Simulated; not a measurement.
# The atoms of 62In₂O₃–38SiO₂ (mol %) glass

A 62In₂O₃–38SiO₂ (mol %) glass at 5.88 g/cm³. 89 atoms were held at 5000 K as a melt, then quenched to 300 K at 50 K/ps, with the pair potential of Pedone and co-workers (2006); then In took the place of Sc. After that cell and atoms were relaxed with r²SCAN, which took the density from 5.42 to 5.88 g/cm³. The frame is the periodic cell; solids at its faces reach over the edge.

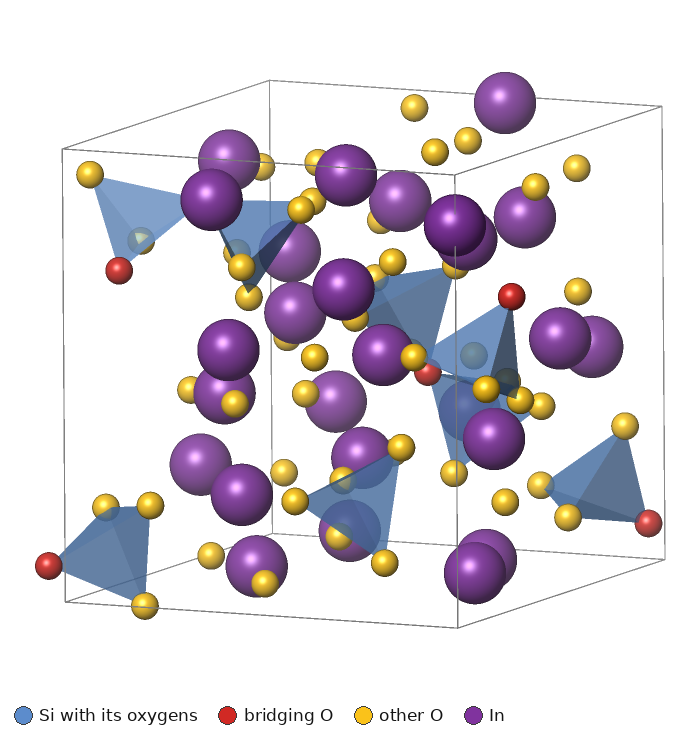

Each solid has a Si atom inside and that atom's oxygens at its corners. 4 of the 55 oxygens (red) bridge: they belong to two or more such atoms. The other 51 (yellow) don't. Neighbouring polyhedra share one corner each, never an edge.

Values given without a source come from calculations.

Measured cost: 6.2 min on 4 threads of Arm Neoverse V1, shared host (cell relaxation, r2SCAN, In26Si8O55, 89 atoms, k-mesh 1×1×1, cutoff 500 eV).
